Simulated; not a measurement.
# CH5Ga: the cost of one run

Program: an electronic-structure code. Level of theory: RKS PBE-D4/def2-SVP. These are calculated values, not measurements.

1 further run of the same task is left out (it didn't finish).

## 1. Starting point

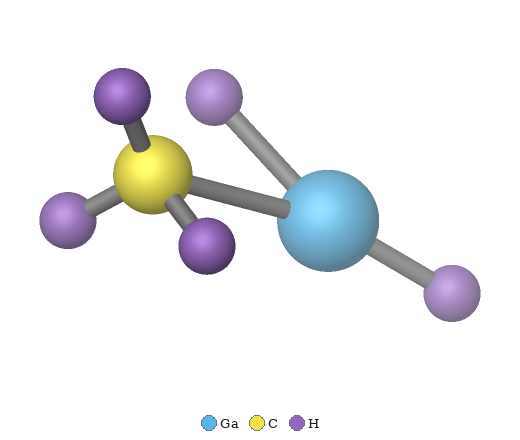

Start, viewed from a free direction; gallium blue, carbon yellow, hydrogen purple.

As a file:

```xyz
7

Ga    0.0000    0.0000    0.0000
C     1.4139    0.0000    1.6593
H     0.4143   -0.3092    2.0298
H     2.1815   -0.7111    2.0298
H     1.6459    1.0203    2.0298
H     1.7614    0.0000    0.1740
H    -1.3596    0.0000   -0.7850
```

## 2. A restrained relaxation towards end A

Springs on the bonds that form and break draw the guess towards this end; the thresholds are loose.

Input file input.yaml:

```yaml
crystal:
  periodic: [false, false, false]
  atoms:
    - { symbol: Ga, position_ang: [0.0, 0.0, 0.0] }
    - { symbol: C, position_ang: [1.4139, 0.0, 1.6593] }
    - { symbol: H, position_ang: [0.4143, -0.3092, 2.0298] }
    - { symbol: H, position_ang: [2.1815, -0.7111, 2.0298] }
    - { symbol: H, position_ang: [1.6459, 1.0203, 2.0298] }
    - { symbol: H, position_ang: [1.7614, 0.0, 0.174] }
    - { symbol: H, position_ang: [-1.3596, 0.0, -0.785] }
basis:
  gaussian: { orbitals: def2-SVP }
hamiltonian:
  xc: pbe
  dispersion: d4
relax:
  f_tol: 0.15
  max_steps: 25
  restrain:
    - { distance: [1, 5], at: 2.31, k: 30.0 }
    - { distance: [0, 1], at: 1.98, k: 30.0 }
    - { distance: [0, 5], at: 1.57, k: 30.0 }
```

On the command line:

```bash
> dft run input.yaml --threads 1 --pin off --max-ram 2048MiB --backend cpu --events-out ev --progress --plain --runs-dir out
```

What time and memory should one allow on 1 thread of Intel Xeon Platinum 8488C (Sapphire Rapids), shared host?

About 11 s, with a peak of 0.15 GiB.
